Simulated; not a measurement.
# HfTe2 in P4_2/nmc, a phase reached by a soft mode: following an unstable mode

Wanted: the energy along a soft mode of HfTe2 in P4_2/nmc, a phase reached by a soft mode and the structure at the end.

Program: an electronic-structure code. Level of theory: DFT PBEsol, scalar-relativistic, plane waves, PAW; PAW set soft_1. Results are calculated unless marked as measured.

The structure was built from a prototype and need not be the compound's stable phase.

## (1) The structure

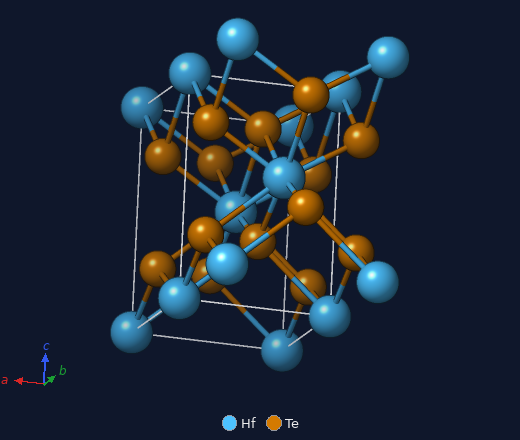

The starting structure, seen from a free direction (hafnium blue, tellurium orange). 1×2×1 cells are drawn. Some periodic images of atoms are drawn too.

## (2) Modes at Γ

This phase was reached earlier by freezing in an unstable mode of a structure of higher symmetry and relaxing. Its zone-centre modes can show that it is still unstable.

input.yaml

```yaml
crystal:
  lattice:
    - [4.9090731422, 0.0, 0.0]
    - [0.0, 4.9090731422, 0.0]
    - [0.0, 0.0, 7.1995072416]
  atoms:
    - { symbol: Hf, position: [0.5, 0.5, 0.5] }
    - { symbol: Hf, position: [0.0, 0.0, 0.0] }
    - { symbol: Te, position: [0.0, 0.5, 0.7067918075] }
    - { symbol: Te, position: [0.5, 0.0, 0.2932081925] }
    - { symbol: Te, position: [0.0, 0.5, 0.2067918075] }
    - { symbol: Te, position: [0.5, 0.0, 0.7932081925] }
kpoints:
  mp_grid: { grid: [8, 8, 6] }
hamiltonian:
  xc: pbesol
  pseudopotentials: { kind: paw, paw: { folder: soft_1 }, xc_functional: pbe }
scf:
  occupations: { method: methfessel_paxton, width: 0.2 }
output:
  eigenvalues: true
phonons:
  method: dfpt
```

The run is started by

```bash
dft run input.yaml --threads 4 --pin off --max-ram 10240MiB --backend cpu --events-out ev --progress --plain --runs-dir out
```

Numbers of over 12 decimals in the logs are rounded to 6 here.

Output:

```text
zone centre: on kpoints.mp_grid the ground state, and the responses unless they are solved on pairs of k-points, stand on 100 of the mesh's 384 k-points, reduced under 4 symmetry operations, with k and −k counted as one. Each operation leaves every solved displacement unchanged or reverses it
Engine: dft, aarch64-unknown-linux-gnu
Pseudopotentials: kind: paw
Pseudopotential: Hf, paw, valence charge 26, recommended cutoff 420 eV (normal), soft_1/Hf.paw
Pseudopotential: Te, paw, valence charge 16, recommended cutoff 420 eV (normal), soft_1/Te.paw
Functional definition: PBEsol
  exchange = pbesol_x
  correlation = pbesol_c
Crystal: 6 atoms, lattice volume = 173.501 Å³
Basis set: ecut = 420 eV, 3421 PW (Γ), exchange–correlation on 72×72×100 points (8 copies of the dense FFT grid, shifted against one another)
Bands: 70, of which v1, the nominal top of the filled ones, is band 58 counted from 1 (57 counted from 0)
Symmetry: 16 space group operations
k-points: 100 of 384 (irreducible under 4 space group operations, time reversal used)
Non-local potential: Hf, projectors of the file, l = 0: 3, l = 1: 2, l = 2: 2, l = 3: 3
Non-local potential: Te, projectors of the file, l = 0: 2, l = 1: 2, l = 2: 2, l = 3: 1
PAW form: soft (Blöchl's): semilocal exchange-correlation on the pseudo side does not see the compensation charge
PAW frozen core: Hf, regenerated for the run's functional, and the local potential with it (the file was generated under x = pbe(κ = 0.804, μ = 0.219515), c = pbe(β = 0.066725))
PAW frozen core: Te, regenerated for the run's functional, and the local potential with it (the file was generated under x = pbe(κ = 0.804, μ = 0.219515), c = pbe(β = 0.066725))
PAW one-centre angular grid: Hf, 590 points (default); XC on 64 Gauss nodes
PAW one-centre angular grid: Te, 590 points (default); XC on 64 Gauss nodes
Initial density: superposition of atomic densities (chi_scale 0.1, normalization cell, long waves kept (reshape's long-wave potential 0.00 eV rms))
Initial wavefunctions: pseudopotential atomic-orbital guess
Functional: x = pbesol(κ = 0.804, μ = 0.123457), c = pbesol(β = 0.046)
SCF iter   1: F=—  HF=-58811.671712 eV  |F-HF|=—  |Δ(HF+E_count)|=         —  Δρ=7.93e-2  dr2=2.78e1  ethr=3.10e-3  ⟨swp⟩=6.0  Hψ=24417  notcnv=0
preconditioner: auto → LDOS  [metal: Δε(μ)=0.013 eV  Ē_g=12.533 eV  σ=0.200 eV  W_gap=0.05  n_scr=44 (ndim 8)  ℏωp=21.8 eV  f_vac=0.047  D(μ)=6.53/eV (n_scr^D=48)  β→1.0]
SCF iter   2: F=—  HF=-58808.486396 eV  |F-HF|=—  |Δ(HF+E_count)|=    3.19e0  S|Δr|=    0.00e0  Δρ=4.68e-2  dr2=5.43e0  ethr=3.10e-3  ⟨swp⟩=4.1  Hψ=16171  notcnv=0  defer=297
preconditioner: auto → Resta (q_TF=auto, 2.551 Å⁻¹)  ε∞=5.2  [insulator: Δε(μ)=0.195 eV  Ē_g=10.633 eV  σ=0.200 eV  W_gap=0.58  n_scr=44 (ndim 8)  ℏωp=21.8 eV  f_vac=0.058  D(μ)=0.35/eV (n_scr^D=0)  ε∞_Penn≈5.2  β→0.5]
SCF iter   3: F=—  HF=-58806.906154 eV  |F-HF|=—  |Δ(HF+E_count)|=    1.58e0  S|Δr|=    0.00e0  Δρ=9.02e-3  dr2=2.33e-1  ethr=3.10e-3  ⟨swp⟩=3.0  Hψ=14219  notcnv=0  defer=333
SCF iter   4: F=—  HF=-58806.880188 eV  |F-HF|=—  |Δ(HF+E_count)|=   2.60e-2  S|Δr|=    0.00e0  Δρ=4.78e-3  dr2=5.68e-2  ethr=2.01e-4  ⟨swp⟩=2.2  Hψ=10059  notcnv=0  defer=329
SCF iter   5: F=—  HF=-58806.875593 eV  |F-HF|=—  |Δ(HF+E_count)|=   4.59e-3  S|Δr|=    0.00e0  Δρ=1.69e-3  dr2=1.07e-2  ethr=4.90e-5  ⟨swp⟩=2.0  Hψ=9655  notcnv=0  defer=329
SCF iter   6: F=—  HF=-58806.873126 eV  |F-HF|=—  |Δ(HF+E_count)|=   2.47e-3  S|Δr|=    0.00e0  Δρ=5.33e-4  dr2=1.24e-3  ethr=9.18e-6  ⟨swp⟩=2.0  Hψ=12446  notcnv=0  defer=329
SCF iter   7: F=—  HF=-58806.873308 eV  |F-HF|=—  |Δ(HF+E_count)|=   1.81e-4  S|Δr|=    0.00e0  Δρ=1.66e-4  dr2=1.04e-4  ethr=1.07e-6  ⟨swp⟩=2.0  Hψ=9639  notcnv=0  defer=329
SCF iter   8: F=—  HF=-58806.873375 eV  |F-HF|=—  |Δ(HF+E_count)|=   6.73e-5  S|Δr|=    0.00e0  Δρ=5.81e-5  dr2=1.36e-5  ethr=8.98e-8  ⟨swp⟩=2.0  Hψ=12457  notcnv=0  defer=329
SCF iter   9: F=—  HF=-58806.873372 eV  |F-HF|=—  |Δ(HF+E_count)|=   2.47e-6  S|Δr|=    0.00e0  Δρ=1.93e-5  dr2=6.60e-7  ethr=1.17e-8  ⟨swp⟩=2.0  Hψ=12454  notcnv=0  defer=329
SCF iter  10: F=—  HF=-58806.873377 eV  |F-HF|=—  |Δ(HF+E_count)|=   4.28e-6  S|Δr|=    0.00e0  Δρ=5.23e-6  dr2=9.16e-8  ethr=5.69e-10  ⟨swp⟩=2.0  Hψ=12815  notcnv=0  defer=329
SCF iter  11: F=—  HF=-58806.873377 eV  |F-HF|=—  |Δ(HF+E_count)|=   8.87e-8  S|Δr|=    0.00e0  Δρ=8.60e-7  dr2=1.52e-9  ethr=7.90e-11  ⟨swp⟩=2.0  Hψ=9687  notcnv=0  defer=329
SCF iter  12: F=—  HF=-58806.873377 eV  |F-HF|=—  |Δ(HF+E_count)|=   2.68e-9  S|Δr|=    0.00e0  Δρ=2.06e-7  dr2=9.72e-11  ethr=1.31e-12  ⟨swp⟩=2.6  Hψ=12621  notcnv=0  defer=329
SCF iter  13: F=-58806.873377 eV  HF=-58806.873377 eV  |F-HF|=7.28e-12  |Δ(HF+E_count)|=  4.37e-11  S|Δr|=    0.00e0  Δρ=6.19e-8  dr2=7.87e-12  ethr=1.00e-12  ⟨swp⟩=14.1  Hψ=39857  notcnv=0
SCF 1 converged in 13 iterations: F = -58806.873377 eV  dr2 = 7.87e-12
  greatest PAW one-centre occupation: 0.998 electrons in one spin orbital (limit 2), on the Hf atom at site 1 (counted from 0), in its partial waves of l = 3
DFPT response loops at Γ: preconditioner auto → Kerker (q_TF=auto, 2.551 Å⁻¹) (partly filled bands, converged f_vac=0.068); β = 1.00, the filter's whole step (`scf.mixing.beta` (0.50) is not read by the response loops under this deck's `scf.mixing.preconditioner`; to damp them name `kerker` or `kerker_dos`, under which they read `scf.mixing.beta`, and type it under 1.00, their step now; both keys bind the ground state too); Broyden in place of MSR1
SCF converged after 13 iterations
Stability not checked: this state was not tested for a lower state beside it, because cold or Methfessel-Paxton smearing, or corrected tetrahedra, fill the levels in a way that the test cannot read (fill_not_monotonic; see scf.lower_state_search)
Free energy (F): -58806.873377 eV
Harris-Foulkes:  -58806.873377 eV  (|F-HF|=7.28e-12)
Internal energy: -58806.879893 eV  (E = F + TS)
E sigma→0 (E₀):  -58806.875006 eV
Entropy (-TS):   0.006517 eV (1.086 meV/atom)
Fermi energy:    11.659609 eV
--- Per-component energies (eV) ---
  E_band       = -1262.610105
  E_kinetic    = 1505.936669
  E_local      = -21812.835780  (includes V_loc(G=0)·N_el)
  E_nonlocal   = 407.776964
  E_hartree    = 10631.671997
  E_xc         = -1013.784144
  E_vxc        = -915.215460  (∫ρ·V_xc dr)
  E_paw        = -33529.186867  (= ΣΔE_a)
  E_vpaw       = -1711.616603  (= ΣTr[D̂ρ^β])
  E_aug_tail   = 0.000517  (compensation charges beyond the density's cutoff)
  E_ewald      = -15000.460607
  E_core_change = 4.001357  (= ΣΔE_core)
  E_smearing   = 0.006517  (= −TS)
  E_closure    = -0.000000  (closes the sum)
  Σ components = -58806.873377   (vs F -58806.873377, Δ=0.00e0)
--- Band table (eV; the first three rows and the last of 100) ---
  k-point 0: bands = [... 54 lower, 10.8751, 11.1309, 11.4002, 11.8291, 11.8291, 11.9843, 12.6602, 13.8035, ... 8 higher]
  k-point 1: bands = [... 54 lower, 10.1955, 11.2201, 11.2985, 11.8461, 11.8461, 12.0217, 12.6043, 13.0257, ... 8 higher]
  k-point 2: bands = [... 54 lower, 10.3168, 10.4535, 11.4807, 11.8711, 11.8711, 12.1285, 12.4027, 12.4618, ... 8 higher]
  k-point 99: bands = [... 54 lower, 10.3272, 10.3272, 11.5411, 11.5411, 12.8041, 12.8041, 13.3131, 13.3131, ... 8 higher]
--- Phonons (Γ-DFPT): 5 representative perturbations + reference, on 100 of 384 k-points (Σ response iterations 18) ---
  k mesh reduced under 4 symmetry operations, with k and −k counted as one. Each operation leaves every solved displacement unchanged or reverses it
  ASR residual: 1.827e-4 → 0.000e0 eV/Å²; symmetrization residual: 2.799e-5 eV/Å²
  ASR residual per site (eV/Å²): 1.33e-4 1.33e-4 1.83e-4 1.83e-4 1.83e-4 1.83e-4
  Γ frequencies (cm⁻¹): -31.39 -31.39 0.00 0.00 0.00 6.99 6.99 72.12 72.12 90.18 93.86 117.52 131.11 147.28 147.28 148.82 174.66 174.66
  non-analytic LO–TO correction: not included (Born effective charges unavailable; polar crystals: no LO–TO splitting at Γ)
```

Wall time 4.9 min (4 threads of Arm Neoverse V1, shared host); peak memory 3.4 GiB.

Reading the cycles: dr2 is the Hartree energy of the density residual (eV), the measure of convergence; HF is the Harris–Foulkes estimate of the energy, which meets the free energy F at convergence.

Numbers from this step:

| Item | Value |
| --- | --- |
| volume per atom | 28.92 Å³ |
| gap on the k-mesh | 0 eV |
| sum-rule residual before enforcement | 1.83e-4 eV/Å² |
| point group | 4/mmm |
| highest optical mode at the zone centre (no LO-TO term) | 174.7 cm⁻¹ |
| lowest optical zone-centre mode | -31.39 cm⁻¹ |

Patterns of degenerate modes are one choice out of their space. The modes at Γ (shares of kinetic energy by element, %) (negative means imaginary):

```tsv
mode	frequency (cm⁻¹)	symmetry	Hf %	Te %
1	-31.4	Eu	20	80
2	-31.4	Eu	20	80
3	0.0	acoustic	41	59
4	0.0	acoustic	41	59
5	0.0	acoustic	41	59
6	7.0	Eg	63	37
7	7.0	Eg	63	37
8	72.1	Eg	22	78
9	72.1	Eg	22	78
10	90.2	B1g	68	32
11	93.9	A1g	0	100
12	117.5	A2u	59	41
13	131.1	B2u	0	100
14	147.3	Eu	39	61
15	147.3	Eu	39	61
16	148.8	B1g	32	68
17	174.7	Eg	15	85
18	174.7	Eg	15	85
```

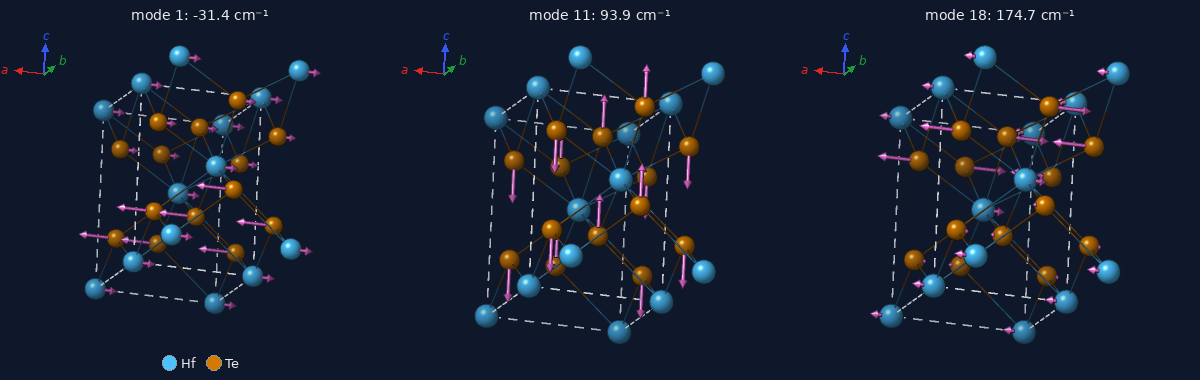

Displacement patterns of modes 1, 11 and 18 at Γ; arrows are exaggerated. 1×2×1 cells are drawn. Some periodic images of atoms are drawn too.

Before it was imposed, the acoustic sum rule was missed by 1.8e-4 eV/Å². Small misses are needed for a sound result but don't prove that mesh and cutoff are converged. The lowest optical mode is imaginary, 31.4i cm⁻¹, so the energy falls along it.

## (3) The mode frozen in, largest atomic shift 0 Å

The mode followed lies at Γ with frequency 31.4i cm⁻¹ and is 2-fold degenerate, the softest among the wavevectors solved. At small amplitude the distorted cell has space group no. 41 by a symmetry search on the positions. The undistorted cell that holds it gives the zero of energy on the same k mesh.

Edit input.yaml of step 2 so:

```diff
@@ -20,4 +20,4 @@
 output:
+  forces: true
+  stress: true
   eigenvalues: true
-phonons:
-  method: dfpt
```

Output:

```text
[...]
Crystal: 6 atoms, lattice volume = 173.501 Å³
Basis set: ecut = 420 eV, 3421 PW (Γ), exchange–correlation on 72×72×100 points (8 copies of the dense FFT grid, shifted against one another)
Bands: 70, of which v1, the nominal top of the filled ones, is band 58 counted from 1 (57 counted from 0)
Symmetry: 16 space group operations
[...]
k-points: 60 of 384
[...]
k-point 0: bands = [... 54 lower, 10.8751, 11.1309, 11.4002, 11.8291, 11.8291, 11.9843, 12.6602, 13.8035, ... 8 higher]
  k-point 1: bands = [... 54 lower, 10.1955, 11.2201, 11.2985, 11.8461, 11.8461, 12.0217, 12.6043, 13.0257, ... 8 higher]
  k-point 2: bands = [... 54 lower, 10.3168, 10.4535, 11.4807, 11.8711, 11.8711, 12.1285, 12.4027, 12.4618, ... 8 higher]
  k-point 59: bands = [... 54 lower, 10.3271, 10.3271, 11.5411, 11.5411, 12.8041, 12.8041, 13.3131, 13.3131, ... 8 higher]
[key lines of the parts left out:]
SCF converged after 11 iterations
Free energy (F): -58806.873377 eV
Fermi energy:    11.659608 eV
P = ⅓ Tr σ = -0.0007 GPa (-0.007 kbar)
```

Run time: 19 s. Hardware: 4 threads; peak memory 0.87 GiB.

This step gave:

| Item | Value |
| --- | --- |
| pressure | -6.84e-4 GPa |
| energy from the undistorted cell | 0 meV/atom |

The run ends at a pressure of 0.00 GPa.

## (4) The mode frozen in, largest atomic shift 0.22 Å

The atoms are moved along the unstable eigenvector, the largest shift by 0.22 Å, with the cell fixed.

input.yaml, the sections that differ from step 3:

```yaml
crystal:
  lattice:
    - [4.9090731422, 0.0, 0.0]
    - [0.0, 4.9090731422, 0.0]
    - [0.0, 0.0, 7.1995072416]
  atoms:
    - { symbol: Hf, position: [0.5191073934, 0.5191073934, 0.5] }
    - { symbol: Hf, position: [0.0191073934, 0.0191073934, 0.0] }
    - { symbol: Te, position: [0.0153696818, 0.4579030281, 0.7067918075] }
    - { symbol: Te, position: [0.4579030281, 0.0153696818, 0.2932081925] }
    - { symbol: Te, position: [-0.0420969719, 0.5153696818, 0.2067918075] }
    - { symbol: Te, position: [0.5153696818, -0.0420969719, 0.7932081925] }
# kpoints, hamiltonian, scf, output: as in step 3
```

Output:

```text
[...]
Crystal: 6 atoms, lattice volume = 173.501 Å³
Basis set: ecut = 420 eV, 3421 PW (Γ), exchange–correlation on 72×72×100 points (8 copies of the dense FFT grid, shifted against one another)
Bands: 70, of which v1, the nominal top of the filled ones, is band 58 counted from 1 (57 counted from 0)
Symmetry: 4 space group operations
[...]
k-points: 84 of 384 (time reversal used)
[...]
k-point 0: bands = [... 54 lower, 10.6202, 11.2231, 11.3985, 11.7371, 11.8767, 12.2502, 12.6257, 13.3513, ... 8 higher]
  k-point 1: bands = [... 54 lower, 10.2917, 11.1600, 11.3079, 11.7896, 11.8871, 12.2531, 12.5777, 13.0056, ... 8 higher]
  k-point 2: bands = [... 54 lower, 10.3487, 10.4560, 11.5331, 11.7788, 11.9143, 12.2215, 12.4728, 12.5565, ... 8 higher]
  k-point 83: bands = [... 54 lower, 10.4971, 10.4971, 11.3936, 11.3936, 12.8008, 12.8008, 13.3269, 13.3269, ... 8 higher]
[key lines of the parts left out:]
SCF converged after 10 iterations
Free energy (F): -58806.891322 eV
Fermi energy:    11.702569 eV
P = ⅓ Tr σ = 0.0687 GPa (0.687 kbar)
```

Elapsed: 38 s, on 4 threads; peak memory 0.99 GiB; 2.5 min of CPU time.

Numbers from this step:

```
pressure                         : 0.06870 GPa
energy from the undistorted cell : -2.841 meV/atom
```

The energy, extrapolated to zero smearing, is -2.84 meV/atom against the undistorted cell.

The run ends at a pressure of 0.07 GPa, with forces up to 0.22 eV/Å.

## (5) Energy along the mode, all amplitudes (two of the runs are shown above)

An imaginary frequency means negative curvature, so the energy should fall and then rise again as anharmonic terms take over.

Numbers from this step:

```yaml
depth_at_the_lowest_point_sampled: 2.841 meV/atom
largest_atomic_shift_at_that_point: 0.22 Å
```

The energy from the parent by largest atomic shift:

```tsv
largest atomic shift (Å)	energy from the parent (meV/atom)
0.000	0
0.040	-0.294
0.080	-1.08
0.140	-2.58
0.220	-2.84
0.320	5.00
```

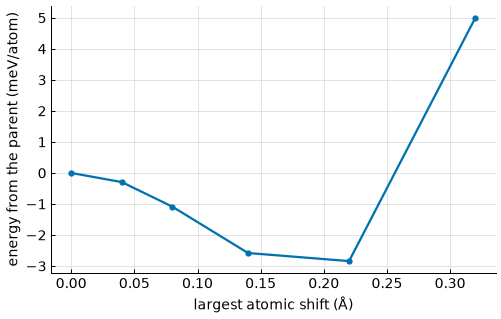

Energy from the parent against largest atomic shift.

Displacement at unit largest shift by atom:

```tsv
atom	x (Å)	y (Å)	z (Å)	size
Hf1	0.426	0.426	0.000	0.602
Hf2	0.426	0.426	0.000	0.602
Te3	0.343	-0.939	0.000	1.000
Te4	-0.939	0.343	0.000	1.000
Te5	-0.939	0.343	0.000	1.000
Te6	0.343	-0.939	0.000	1.000
```

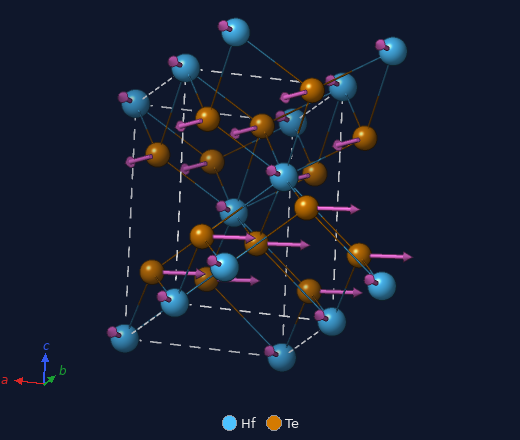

Displacement at unit largest shift as arrows, the longest 1.000 Å. 1×2×1 cells are drawn. Some periodic images of atoms are drawn too.

The lowest of the steps tried is at 0.22 Å, 2.84 meV/atom below the parent; the bottom of the well need not coincide with a step.

(Continued in part 2 of 2.)

[Logs are printed without paths, hosts, clocks, repeated set-up lines and the standing remarks that a program may print on its own settings, such as how far it seeks lower states.]

[Hosts, paths, dates, database ids (printed as entryN), source tags and the programs' standing remarks are cut or masked in the printed files.]
